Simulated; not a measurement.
**Single-point calculation of Ca**

The run: single-point calculation of Ca (4 atoms in the cell). Method and program: DFT, PBE, all-electron LAPW, scalar-relativistic, no spin polarisation.

It belongs to a series of runs on one base structure; here: volume scaled by 0.88, LAPW. Figures and captions count atoms from 1; the log counts them from 0 in places.

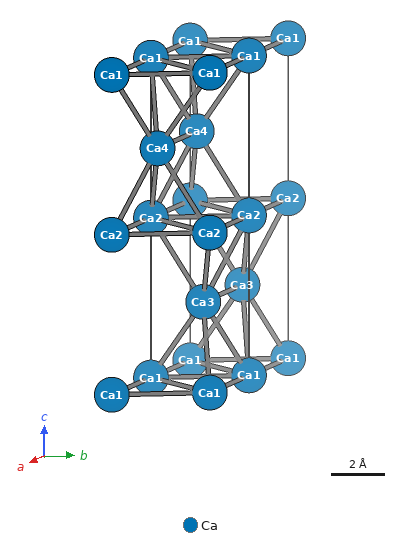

*The input geometry (ball-and-stick view of the cell of the calculation, repeated 2 × 1 × 1, seen slightly off an axis; atoms are numbered from 1 in the order of the input).*

Near neighbours in the crystal (not all of them lie inside the picture): Ca has 12 Ca at 3.73 to 3.76 Å.

Results in brief

```csv
quantity,value
outcome,converged
space group (tolerance 0.01 Å),P6₃/mmc (194)
electrons in bands (core shells apart),40
free energy,−74057.7649 eV
Fermi energy,6.227 eV
pressure,2.73 GPa
largest force (length of the vector),under 0.001 eV/Å
hardware,"1 thread of Intel Xeon (Granite Rapids), 64 GiB of memory available, shared host"
wall time,5.2 s
peak memory,0.34 GiB
```

The input
```yaml
crystal:
  lattice:
    - [3.7343369133, 0.0, 0.0]
    - [-1.8671684567, 3.2340306332, 0.0]
    - [0.0, 0.0, 12.3321971645]
  atoms:
    - { symbol: Ca, position: [0.0, 0.0, 0.0] }
    - { symbol: Ca, position: [0.0, 0.0, 0.5] }
    - { symbol: Ca, position: [0.3333333333, 0.6666666667, 0.25] }
    - { symbol: Ca, position: [0.6666666667, 0.3333333333, 0.75] }
kpoints:
  mp_grid: { grid: [10, 10, 3] }
scf:
  occupations: { method: fermi_dirac, width: 0.08 }
hamiltonian:
  xc: pbe
  pseudopotentials: { kind: all_electron, lapw: { basis_error: 0.001 } }
output:
  forces: true
  stress: true
  eigenvalues: true
  populations: true
```

Launch command:
```bash
dft run input.yaml --threads 1 --pin off --max-ram 3072MiB --backend cpu --events-out ev --progress --plain --runs-dir out
```

Output
```
Ca: projections on atomic orbitals take those of the free atom 1s2 2s2 2p6 3s2 3p6 4s2, of charge +0.00 (hamiltonian.pseudopotentials.projection_atoms)
LAPW: plane waves up to 4.929 Å⁻¹, error target 1.0e-3 eV per atom; small_component_spin mean_spin; Ca in spheres of 1.867 Å, 10 of its electrons in bands, Dirac shells [] (how accurate: hamiltonian.pseudopotentials.lapw.basis_error, Limitations)
Engine: dft, x86_64-unknown-linux-gnu
Pseudopotentials: kind: all_electron
Pseudopotential: Ca, LAPW, valence charge 10, lapw/all_electron/scalar/gaussian/Ca, Koelling and Harmon's equation, gaussian nucleus
Functional definition: PBE
  parameter kappa = 0.804
  parameter beta = 0.06672455060314922
  exchange = pbe_x(kappa = kappa, mu = beta*pi^2/3)
  correlation = pbe_c(beta = beta)
Crystal: 4 atoms, lattice volume = 148.935 Å³
Basis set: ecut = 92.56321079881526 eV, 277 PW (Γ), exchange–correlation at level 2
Bands: 24, of which v1, the nominal top of the filled ones, is band 20 counted from 1 (19 counted from 0)
Symmetry: 24 space group operations
Space group: P63/mmc (ITA 194), of the structure as read, at distance tolerance 5.3e-5 Å
k-points: 28 of 300
Non-local potential: Ca, projectors of the file, none
Initial density: superposition of atomic densities (chi_scale 0.1, normalization cell)
Initial wavefunctions: plane waves of lowest kinetic energy (no species holds an atomic orbital)
Functional: x = pbe(κ = 0.804, μ = 0.2195149727645171), c = pbe(β = 0.06672455060314922)
iter 1 solved again at ethr=1.05e-4 eV; its pass at ethr=1.00e-1 eV (dr2=4.22e-2 eV) is discarded
SCF iter   1: F=—  HF=-74057.765512 eV  |F-HF|=—  |Δ(HF+E_count)|=         —  Δρ=3.88e-3  dr2=4.17e-2  ethr=1.05e-4  ⟨swp⟩=7.4  Hψ=10310  notcnv=0
automatic band count: the SCF goes on with 28 bands, as 24 were too few: the levels above may hold too much charge
preconditioner: auto → Kerker (q_TF=auto, 2.191 Å⁻¹)  [metal: Δε(μ)=0.018 eV  Ē_g=2.580 eV  σ=0.080 eV  W_gap=0.06  n_scr=26 (ndim 8)  ℏωp=8.6 eV  f_vac=0.000  D(μ)=4.95/eV (n_scr^D=38)]
SCF iter   2: F=—  HF=-74057.758790 eV  |F-HF|=—  |Δ(HF+E_count)|=   6.72e-3  Δρ=3.14e-3  dr2=2.78e-2  ethr=1.04e-4  ⟨swp⟩=2.2  Hψ=2556  notcnv=0
SCF iter   3: F=—  HF=-74057.764649 eV  |F-HF|=—  |Δ(HF+E_count)|=   5.86e-3  Δρ=1.81e-3  dr2=9.66e-3  ethr=6.96e-5  ⟨swp⟩=2.0  Hψ=2536  notcnv=0
iter 4 solved again at ethr=1.09e-6 eV; its pass at ethr=2.41e-5 eV (dr2=4.38e-4 eV) is discarded
SCF iter   4: F=—  HF=-74057.764912 eV  |F-HF|=—  |Δ(HF+E_count)|=   2.63e-4  Δρ=3.71e-4  dr2=4.34e-4  ethr=1.09e-6  ⟨swp⟩=2.0  Hψ=4120  notcnv=0
SCF iter   5: F=—  HF=-74057.764952 eV  |F-HF|=—  |Δ(HF+E_count)|=   4.04e-5  Δρ=9.10e-5  dr2=3.41e-5  ethr=1.08e-6  ⟨swp⟩=2.0  Hψ=2536  notcnv=0
SCF iter   6: F=—  HF=-74057.764947 eV  |F-HF|=—  |Δ(HF+E_count)|=   5.24e-6  Δρ=4.46e-5  dr2=7.45e-6  ethr=8.52e-8  ⟨swp⟩=2.7  Hψ=2584  notcnv=0
SCF iter   7: F=—  HF=-74057.764945 eV  |F-HF|=—  |Δ(HF+E_count)|=   1.65e-6  Δρ=2.26e-5  dr2=1.30e-6  ethr=1.86e-8  ⟨swp⟩=2.1  Hψ=2540  notcnv=0
SCF iter   8: F=-74057.764945 eV  HF=-74057.764945 eV  |F-HF|=1.27e-8  |Δ(HF+E_count)|=   3.68e-8  Δρ=4.13e-6  dr2=5.77e-8  ethr=3.25e-9  ⟨swp⟩=2.0  Hψ=2536  notcnv=0
SCF 1 converged in 8 iterations: F = -74057.764945 eV  dr2 = 5.77e-8
SCF converged after 8 iterations
Free energy (F): -74057.764945 eV
Harris-Foulkes:  -74057.764945 eV  (|F-HF|=1.27e-8)
Internal energy: -74057.661199 eV  (E = F + TS)
E sigma→0 (E₀):  -74057.713072 eV
Entropy (-TS):   -0.103747 eV (-25.937 meV/atom)
Fermi energy:    6.227165 eV
--- Per-component energies (eV) ---
  E_band       = -642.034749
  E_kinetic    = 74642.330564
  E_xc         = -3934.985939
  E_electrostatic = -144765.005823  (all electrons and nuclei)
  E_smearing   = -0.103747  (= −TS)
  E_closure    = 0.000000  (closes the sum)
  E_atoms      = -74050.242350  (free atoms, spherical and without spin; not in F)
  Σ components = -74057.764945   (vs F -74057.764945, Δ=0.00e0)
  Basis errors (estimates in eV, not in F): energy 3.1e-4 per atom: plane waves 3.0e-4 (1.5e-4 summed), levels above the bands 2.4e-15, relativity 1.1e-8, radial functions 7.2e-6, core shells 4.0e-10; eigenvalues (radial functions only) 6.2e-7; not estimated: angular momenta, meshes, grids; target (lapw.basis_error) 1.0e-3; muffin-tin radii Ca 1.867 Å
--- Forces (eV/Å), atoms counted from 1 ---
  atom   1  Ca    -0.00000000    -0.00000000     0.00000000
  atom   2  Ca     0.00000000    -0.00000000     0.00000000
  atom   3  Ca    -0.00000000    -0.00000000     0.00000000
  atom   4  Ca     0.00000000     0.00000000     0.00000000
  max |Σ_I F_I| component: 1.16e-18 eV/Å
--- Stress (GPa, compression-positive) ---
        2.708863       0.000000       0.000000
        0.000000       2.708863       0.000000
        0.000000       0.000000       2.774725
  P = ⅓ Tr σ = 2.7308 GPa (27.308 kbar)
--- Band table (eV; the first three rows and the last of 28) ---
  k-point 0: bands = ["-35.5405", "-35.5301", "-35.5276", "-35.5172", "-16.6389", "-16.5353", "-16.5338", "-16.4635", "-16.4635", "-16.4510", "-16.4510", "-16.4485", "-16.4485", "-16.4360", "-16.4360", "-16.4275", "1.9524", "3.0560", "3.0577", "5.1173", "6.0940", "7.6459", "7.6605", "8.5959", "8.5959", "8.6366", "8.6570", "8.6570"]
  k-point 1: bands = ["-35.5390", "-35.5348", "-35.5229", "-35.5187", "-16.6251", "-16.5871", "-16.4814", "-16.4616", "-16.4616", "-16.4567", "-16.4567", "-16.4428", "-16.4428", "-16.4420", "-16.4378", "-16.4378", "2.0823", "2.4613", "3.8098", "4.6134", "6.5051", "7.0982", "8.1430", "8.5015", "8.6335", "8.6335", "8.6785", "8.6785"]
  k-point 2: bands = ["-35.5384", "-35.5285", "-35.5260", "-35.5161", "-16.6319", "-16.5376", "-16.5363", "-16.4796", "-16.4685", "-16.4627", "-16.4610", "-16.4549", "-16.4525", "-16.4524", "-16.4387", "-16.4299", "2.1224", "3.2105", "3.2123", "5.2843", "6.0934", "7.6046", "7.6613", "8.3652", "8.4567", "8.4961", "8.7123", "8.7520"]
  k-point 27: bands = ["-35.5119", "-35.5116", "-35.5086", "-35.5083", "-16.6083", "-16.6037", "-16.6018", "-16.5865", "-16.5684", "-16.5644", "-16.5470", "-16.5405", "-16.5004", "-16.4869", "-16.4785", "-16.4744", "5.6281", "5.8229", "6.2200", "6.2901", "6.3970", "6.4885", "6.5484", "6.7751", "7.2006", "7.3022", "7.3817", "7.6545"]
--- Löwdin populations: 4 sites ---
  site symbol       q [e]
     0     Ca     19.4941
     1     Ca     19.4941
     2     Ca     19.4873
     3     Ca     19.4873
  spilling = 0.025464 (of n_electrons = 80.000000)
```
